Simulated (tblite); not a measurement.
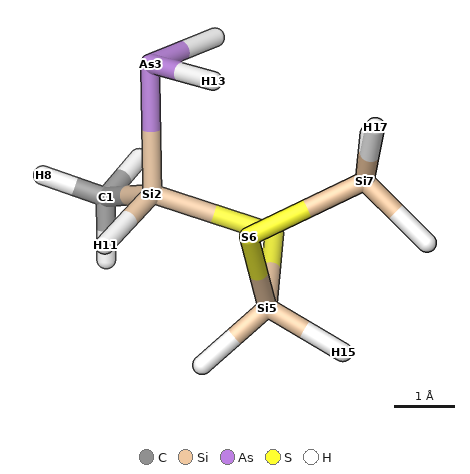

*The structure as given in the input (stick view, seen at a tilt; atoms are numbered from 1 in the order of the input).*

# Run report: CH$_{11}$AsS$_{2}$Si$_{3}$, geometry relaxation

CH$_{11}$AsS$_{2}$Si$_{3}$, SMILES C[Si@H]([AsH2])S[SiH2]S[SiH3], computed with GFN2-xTB geometry optimisation, gas phase (tblite 0.8.0).

The program's output:
```
step      E/eV     max force
  0    -595.77248    1.294
  1    -595.86955    0.712
  2    -595.93525    0.616
  3    -595.96011    0.489
  4    -595.98866    0.463
  5    -596.00441    0.352
  6    -596.02062    0.423
  7    -596.02981    0.275
  8    -596.03734    0.283
  9    -596.04381    0.282
 10    -596.05112    0.205
 11    -596.05821    0.224
 12    -596.06499    0.175
 13    -596.07174    0.253
 14    -596.07822    0.240
 15    -596.08401    0.204
 16    -596.08868    0.185
 17    -596.09169    0.098
 18    -596.09380    0.114
 19    -596.09566    0.117
 20    -596.09742    0.152
 21    -596.09944    0.146
 22    -596.10183    0.128
 23    -596.10418    0.122
 24    -596.10589    0.100
 25    -596.10681    0.056
 26    -596.10738    0.056
 27    -596.10801    0.058
 28    -596.10886    0.082
 29    -596.10985    0.090
 30    -596.11070    0.068
 31    -596.11121    0.051
 32    -596.11156    0.043
 33    -596.11195    0.051
 34    -596.11247    0.067
 35    -596.11311    0.077
 36    -596.11376    0.065
 37    -596.11432    0.060
 38    -596.11478    0.062
 39    -596.11517    0.051
 40    -596.11557    0.045
 41    -596.11601    0.047
 42    -596.11654    0.080
 43    -596.11722    0.098
 44    -596.11796    0.085
 45    -596.11854    0.060
 46    -596.11891    0.045
 47    -596.11918    0.042
 48    -596.11953    0.055
 49    -596.12006    0.065
 50    -596.12068    0.066
 51    -596.12113    0.040
 52    -596.12113    0.040
 53    -596.12127    0.033
 54    -596.12151    0.029
 55    -596.12160    0.033
 56    -596.12181    0.028
 57    -596.12193    0.037
 58    -596.12209    0.042
 59    -596.12229    0.041
 60    -596.12261    0.054
 61    -596.12298    0.055
 62    -596.12327    0.046
 63    -596.12349    0.039
 64    -596.12372    0.040
 65    -596.12405    0.047
 66    -596.12447    0.062
 67    -596.12486    0.051
 68    -596.12511    0.032
 69    -596.12524    0.028
 70    -596.12535    0.027
 71    -596.12549    0.038
 72    -596.12571    0.042
 73    -596.12597    0.042
 74    -596.12621    0.032
 75    -596.12640    0.039
 76    -596.12655    0.029
 77    -596.12668    0.026
 78    -596.12681    0.026
 79    -596.12698    0.032
 80    -596.12720    0.046
 81    -596.12754    0.055
 82    -596.12797    0.057
 83    -596.12837    0.057
 84    -596.12865    0.045
 85    -596.12890    0.057
 86    -596.12927    0.078
 87    -596.12983    0.080
 88    -596.13050    0.080
 89    -596.13110    0.066
 90    -596.13154    0.042
 91    -596.13189    0.053
 92    -596.13228    0.056
 93    -596.13278    0.068
 94    -596.13336    0.080
 95    -596.13393    0.084
 96    -596.13433    0.054
 97    -596.13463    0.052
 98    -596.13485    0.035
 99    -596.13509    0.047
100    -596.13528    0.054
101    -596.13567    0.052
102    -596.13611    0.067
103    -596.13669    0.068
104    -596.13728    0.068
105    -596.13782    0.059
106    -596.13826    0.059
107    -596.13867    0.054
108    -596.13900    0.038
109    -596.13923    0.045
110    -596.13943    0.033
111    -596.13966    0.026
112    -596.13985    0.035
113    -596.14006    0.032
114    -596.14016    0.018
115    -596.14021    0.018
116    -596.14025    0.021
117    -596.14032    0.031
118    -596.14041    0.030
119    -596.14048    0.018
120    -596.14052    0.016
121    -596.14055    0.015
122    -596.14058    0.019
123    -596.14061    0.016
124    -596.14066    0.022
125    -596.14071    0.022
126    -596.14075    0.016
127    -596.14078    0.014
128    -596.14081    0.013
129    -596.14084    0.017
130    -596.14088    0.022
131    -596.14093    0.022
132    -596.14100    0.020
133    -596.14106    0.019
134    -596.14112    0.022
135    -596.14117    0.023
136    -596.14122    0.021
137    -596.14128    0.021
138    -596.14132    0.017
139    -596.14135    0.011
140    -596.14138    0.011
141    -596.14141    0.017
142    -596.14145    0.024
143    -596.14150    0.024
144    -596.14155    0.014
145    -596.14157    0.013
146    -596.14159    0.013
147    -596.14162    0.017
148    -596.14164    0.016
149    -596.14167    0.013
150    -596.14170    0.015
151    -596.14172    0.015
152    -596.14176    0.017
153    -596.14180    0.021
154    -596.14184    0.017
155    -596.14186    0.011
156    -596.14187    0.009
157    -596.14189    0.010
158    -596.14191    0.015
159    -596.14193    0.011
160    -596.14194    0.006
161    -596.14195    0.006
162    -596.14196    0.006
163    -596.14197    0.006
164    -596.14197    0.007
165    -596.14198    0.008
166    -596.14199    0.009
167    -596.14200    0.009
168    -596.14201    0.008
169    -596.14202    0.008
170    -596.14203    0.007
171    -596.14204    0.012
172    -596.14206    0.015
173    -596.14210    0.016
174    -596.14216    0.021
175    -596.14222    0.021
176    -596.14227    0.018
177    -596.14231    0.020
178    -596.14236    0.022
179    -596.14243    0.028
180    -596.14253    0.028
181    -596.14262    0.031
182    -596.14269    0.025
183    -596.14274    0.014
184    -596.14277    0.012
185    -596.14279    0.012
186    -596.14281    0.013
187    -596.14282    0.010
188    -596.14283    0.009
189    -596.14284    0.007
190    -596.14285    0.007
191    -596.14286    0.007
192    -596.14286    0.007
193    -596.14287    0.007
194    -596.14287    0.006
195    -596.14288    0.006
196    -596.14288    0.006
197    -596.14289    0.007
198    -596.14289    0.008
199    -596.14290    0.008
200    -596.14291    0.007
201    -596.14292    0.007
202    -596.14292    0.007
203    -596.14293    0.006
204    -596.14294    0.006
205    -596.14295    0.007
206    -596.14296    0.010
207    -596.14297    0.010
208    -596.14298    0.009
209    -596.14299    0.006
210    -596.14300    0.007
211    -596.14301    0.012
212    -596.14302    0.014
213    -596.14303    0.014
214    -596.14304    0.011
215    -596.14306    0.008
216    -596.14307    0.009
217    -596.14308    0.009
218    -596.14309    0.009
219    -596.14310    0.009
220    -596.14311    0.010
221    -596.14313    0.011
222    -596.14314    0.009
223    -596.14315    0.007
224    -596.14316    0.007
225    -596.14317    0.008
226    -596.14318    0.008
227    -596.14319    0.009
228    -596.14320    0.007
229    -596.14321    0.007
230    -596.14322    0.008
231    -596.14323    0.010
232    -596.14324    0.010
233    -596.14325    0.007
234    -596.14326    0.006
235    -596.14326    0.005
236    -596.14327    0.004
237    -596.14327    0.004
238    -596.14328    0.005
239    -596.14328    0.006
240    -596.14328    0.007
241    -596.14329    0.006
242    -596.14330    0.007
243    -596.14330    0.006
244    -596.14331    0.007
245    -596.14332    0.011
246    -596.14333    0.010
247    -596.14334    0.008
248    -596.14334    0.007
249    -596.14335    0.004
250    -596.14335    0.004
```

Trajectory as extended XYZ (Å, eV, eV/Å), 6 of the 12 frames kept, from step=0 to step=250:
```
18
Properties=species:S:1:pos:R:3:forces:R:3 step=0 energy=-595.77248
C    -3.2213   -0.6312   -0.5284   -1.1810  -0.2370  -0.4730
Si   -1.5149   -0.3375    0.1261    0.4850   0.2950   0.9700
As   -1.4689    1.6683    1.2920    0.3960   0.5560  -0.3020
S    -0.1358   -0.2331   -1.5248    0.6130  -0.6370   0.0070
Si    1.3529   -1.4725   -0.5584   -0.0500  -0.3800  -0.5950
S     2.1427   -0.5115    1.1856    0.0810   0.0600  -0.1710
Si    3.1008    1.0494    0.0510    0.4710   0.6410  -0.0140
H    -3.9430   -0.6621    0.3204    0.4750  -0.0290  -0.7640
H    -3.2514   -1.5923   -1.0801   -0.3080   0.6880   0.2830
H    -3.5089    0.2000   -1.2065    0.0180  -0.6890   0.3720
H    -1.1818   -1.4397    1.0577    0.0460   0.0130  -0.2300
H    -1.6116    2.4873   -0.0355    0.2310  -0.3430   0.5980
H     0.0765    1.7458    1.2714   -0.6420   0.0730  -0.1110
H     0.7567   -2.7581   -0.1873    0.0830   0.3190   0.1000
H     2.4409   -1.7264   -1.5149   -0.3030   0.2060   0.1510
H     2.0819    1.8380   -0.6444    0.0330  -0.1350   0.0690
H     3.8405    1.9315    0.9729   -0.2720  -0.3900  -0.0640
H     4.0360    0.4505   -0.9128   -0.1770  -0.0110   0.1760
18
Properties=species:S:1:pos:R:3:forces:R:3 step=45 energy=-596.11854
C    -3.3376   -0.5898   -0.5343    0.0170   0.0140   0.0020
Si   -1.6143   -0.3559    0.2370    0.0160  -0.0080  -0.0450
As   -1.4342    1.7399    1.2665    0.0190   0.0290  -0.0190
S    -0.2462   -0.5968   -1.4762   -0.0060  -0.0130   0.0190
Si    1.4171   -1.6090   -0.6370    0.0240   0.0100   0.0260
S     2.2973   -0.5223    1.0015   -0.0170   0.0250  -0.0120
Si    3.1917    1.1845    0.0520   -0.0440  -0.0400   0.0100
H    -4.1017   -0.5641    0.2377    0.0100  -0.0060   0.0030
H    -3.4227   -1.5298   -1.0705   -0.0020  -0.0040   0.0270
H    -3.5511    0.2080   -1.2412    0.0050   0.0140  -0.0040
H    -1.3018   -1.4764    1.1366   -0.0090  -0.0020  -0.0230
H    -1.4356    2.4508   -0.0587    0.0070  -0.0240   0.0230
H     0.0609    1.7239    1.2523   -0.0120  -0.0210   0.0060
H     1.0130   -2.8579   -0.0228   -0.0050  -0.0060   0.0180
H     2.3776   -1.7294   -1.7142   -0.0100   0.0180  -0.0270
H     2.1439    1.9361   -0.6278   -0.0160   0.0060  -0.0140
H     3.7538    1.9030    1.1808    0.0140  -0.0030  -0.0050
H     4.1812    0.6914   -0.8978    0.0090   0.0110   0.0150
18
Properties=species:S:1:pos:R:3:forces:R:3 step=90 energy=-596.13154
C    -3.3485   -0.5341   -0.5301    0.0020  -0.0120  -0.0010
Si   -1.6052   -0.3991    0.2129    0.0010   0.0180  -0.0010
As   -1.3401    1.6910    1.2332    0.0060   0.0030   0.0270
S    -0.2648   -0.6997   -1.5083    0.0080  -0.0060  -0.0240
Si    1.4377   -1.6101   -0.6319   -0.0030   0.0120   0.0180
S     2.2127   -0.4625    1.0166    0.0270   0.0150  -0.0230
Si    3.0789    1.2369    0.0277   -0.0250  -0.0280   0.0180
H    -4.0947   -0.3826    0.2454    0.0090  -0.0110   0.0020
H    -3.5171   -1.5060   -0.9818   -0.0370   0.0020  -0.0150
H    -3.5069    0.2202   -1.2968    0.0220  -0.0100   0.0000
H    -1.3390   -1.5521    1.0859   -0.0130   0.0180   0.0020
H    -1.0935    2.3617   -0.0871    0.0250  -0.0050   0.0040
H     0.1291    1.5055    1.4274   -0.0240   0.0140  -0.0030
H     1.0823   -2.8692   -0.0085    0.0190  -0.0210  -0.0020
H     2.4320   -1.6602   -1.6849   -0.0310  -0.0200  -0.0080
H     2.0319    1.9206   -0.7249    0.0100  -0.0050   0.0090
H     3.5762    2.0143    1.1487    0.0090   0.0070  -0.0210
H     4.1201    0.7315   -0.8598   -0.0030   0.0290   0.0190
18
Properties=species:S:1:pos:R:3:forces:R:3 step=159 energy=-596.14193
C    -3.3266   -0.4840   -0.5653    0.0010   0.0000   0.0020
Si   -1.5909   -0.3964    0.2024    0.0050   0.0040   0.0050
As   -1.2798    1.6842    1.2374   -0.0020  -0.0070   0.0010
S    -0.2491   -0.7642   -1.5031   -0.0010  -0.0020   0.0050
Si    1.4541   -1.6684   -0.6171    0.0000   0.0010   0.0010
S     2.2821   -0.4821    0.9768   -0.0020  -0.0040  -0.0020
Si    2.9604    1.2914   -0.0252    0.0040   0.0100  -0.0030
H    -4.0753   -0.2693    0.1926   -0.0050   0.0010  -0.0020
H    -3.5396   -1.4610   -0.9866   -0.0030   0.0030  -0.0040
H    -3.4341    0.2483   -1.3614    0.0000   0.0010   0.0020
H    -1.3780   -1.5462    1.0937   -0.0010  -0.0020  -0.0030
H    -0.7159    2.3007   -0.0076    0.0010   0.0010   0.0000
H     0.0975    1.3390    1.6992    0.0000   0.0010  -0.0040
H     1.1039   -2.9035    0.0562    0.0030   0.0000  -0.0010
H     2.4088   -1.7761   -1.7017    0.0000  -0.0030   0.0040
H     1.8537    1.8361   -0.8045    0.0040  -0.0020   0.0020
H     3.3460    2.1456    1.0844    0.0000  -0.0020  -0.0050
H     4.0738    0.9124   -0.8862   -0.0050   0.0020   0.0040
18
Properties=species:S:1:pos:R:3:forces:R:3 step=204 energy=-596.14294
C    -3.3123   -0.4343   -0.5944   -0.0010  -0.0010   0.0010
Si   -1.5928   -0.4295    0.2135   -0.0020  -0.0020  -0.0020
As   -1.2533    1.6127    1.3116    0.0010   0.0020  -0.0030
S    -0.2323   -0.8061   -1.4740    0.0020   0.0020   0.0010
Si    1.4730   -1.6899   -0.5706    0.0050   0.0020   0.0030
S     2.3283   -0.4571    0.9722    0.0010  -0.0030  -0.0010
Si    2.9315    1.3198   -0.0739   -0.0010   0.0000   0.0000
H    -4.0742   -0.2627    0.1614   -0.0020   0.0020  -0.0030
H    -3.5314   -1.3737   -1.0914    0.0010   0.0040   0.0000
H    -3.3908    0.3570   -1.3360   -0.0010  -0.0050   0.0020
H    -1.4363   -1.6102    1.0762   -0.0010  -0.0020   0.0000
H    -0.7414    2.2737    0.0661   -0.0020   0.0000   0.0020
H     0.1428    1.2672    1.7089   -0.0020   0.0000   0.0040
H     1.1222   -2.8993    0.1480    0.0010   0.0030  -0.0010
H     2.4170   -1.8411   -1.6593   -0.0020  -0.0020  -0.0010
H     1.7983    1.8006   -0.8567    0.0050   0.0010   0.0010
H     3.2883    2.2126    1.0150    0.0000   0.0000  -0.0040
H     4.0546    0.9666   -0.9326   -0.0020  -0.0010   0.0000
18
Properties=species:S:1:pos:R:3:forces:R:3 step=250 energy=-596.14335
C    -3.3122   -0.4151   -0.6223    0.0000   0.0000  -0.0010
Si   -1.6078   -0.4516    0.2165   -0.0010   0.0000   0.0010
As   -1.2631    1.5589    1.3704    0.0030  -0.0020   0.0020
S    -0.2238   -0.8120   -1.4550   -0.0020   0.0020   0.0000
Si    1.4809   -1.6808   -0.5358    0.0020   0.0010   0.0010
S     2.3521   -0.4147    0.9703    0.0010   0.0030  -0.0020
Si    2.9387    1.3409   -0.1211   -0.0020  -0.0030   0.0010
H    -4.0851   -0.2342    0.1201    0.0020   0.0010   0.0000
H    -3.5409   -1.3453   -1.1319    0.0020  -0.0020   0.0000
H    -3.3607    0.3834   -1.3586   -0.0020   0.0010   0.0000
H    -1.4827   -1.6536    1.0551    0.0000  -0.0020  -0.0010
H    -0.7266    2.2465    0.1503    0.0020   0.0000  -0.0020
H     0.1231    1.1882    1.7795   -0.0020   0.0020  -0.0020
H     1.1265   -2.8692    0.2148    0.0000  -0.0010   0.0020
H     2.4175   -1.8667   -1.6255    0.0000   0.0010  -0.0010
H     1.7944    1.8084   -0.8950   -0.0030   0.0000   0.0010
H     3.3141    2.2560    0.9423    0.0020   0.0000   0.0020
H     4.0468    0.9671   -0.9903    0.0000  -0.0010  -0.0010
```

This output came from the following input.

Input file:
```
{"job": {"xc": "GFN2-xTB", "basis": "xTB", "kind": "relax"}, "charge": 0, "multiplicity": 1}
C     -3.221300    -0.631200    -0.528400
Si    -1.514900    -0.337500     0.126100
As    -1.468900     1.668300     1.292000
S     -0.135800    -0.233100    -1.524800
Si     1.352900    -1.472500    -0.558400
S      2.142700    -0.511500     1.185600
Si     3.100800     1.049400     0.051000
H     -3.943000    -0.662100     0.320400
H     -3.251400    -1.592300    -1.080100
H     -3.508900     0.200000    -1.206500
H     -1.181800    -1.439700     1.057700
H     -1.611600     2.487300    -0.035500
H      0.076500     1.745800     1.271400
H      0.756700    -2.758100    -0.187300
H      2.440900    -1.726400    -1.514900
H      2.081900     1.838000    -0.644400
H      3.840500     1.931500     0.972900
H      4.036000     0.450500    -0.912800
```

The first line tells a small driver script what to run in tblite; the rest is the geometry in Å.

Launch command:
```bash
OMP_NUM_THREADS=1 python <driver script> task.json out
```

Summary:

```tsv
quantity	value
outcome	converged
total energy	−596.1433 eV
hardware	1 CPU thread, shared host
wall time	2.8 s
peak memory	0.22 GiB
```

Hardware: one thread of Arm Neoverse V2. The machine was shared with other jobs.
